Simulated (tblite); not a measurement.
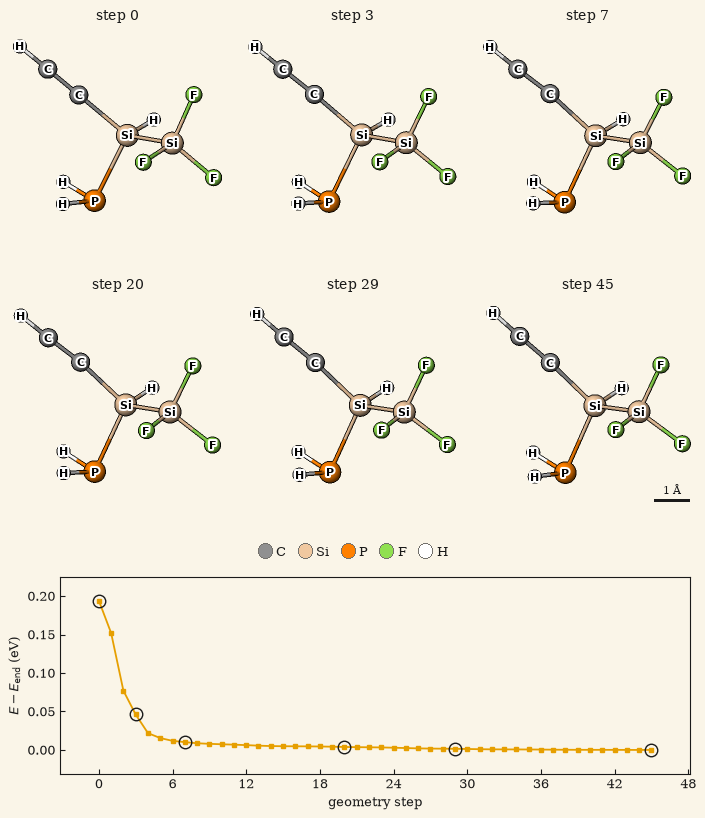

Frames of a relaxation of C₂H₄F₃PSi₂, marked on the history of the run. Style: ball-and-stick. Shown at a tilt.

All numbers below come from GFN2-xTB geometry optimisation, gas phase in tblite 0.8.0. 

Describe the path.

Over 45 geometry steps the energy falls by 0.194 eV. An H atom moves most after the best rigid fit: 0.15 Å. Largest moves by element: H 0.15 Å, F 0.14 Å, Si 0.12 Å, P 0.11 Å, C 0.09 Å. Among the contacts that change: H–P 1.421 → 1.387 Å, Si–Si 2.312 → 2.284 Å, F–Si 1.616 → 1.589 Å, C–Si 1.877 → 1.856 Å. Among the angles between lasting bonds that change: Si–Si–F 110.7° → 118.2°, C–Si–P 105.0° → 112.3°, F–Si–F 108.6° → 102.3°. From step 0 to 3: a Si atom moves most (0.06 Å), energy −0.148 eV. From step 3 to 7: a Si atom moves most (0.05 Å), energy −0.036 eV. From step 7 to 20: F and H atoms move most (0.04 Å), energy −0.006 eV. From step 20 to 29: an H atom moves most (0.07 Å), energy −0.002 eV. From step 29 to 45: H atoms move most (0.06 Å), energy −0.001 eV.

Run time: the GFN2-xTB geometry optimisation behind this (12 atoms in its input) took 0.58 s on one thread of Arm Neoverse N1, with a peak memory of 0.18 GiB. The host was shared with other jobs.
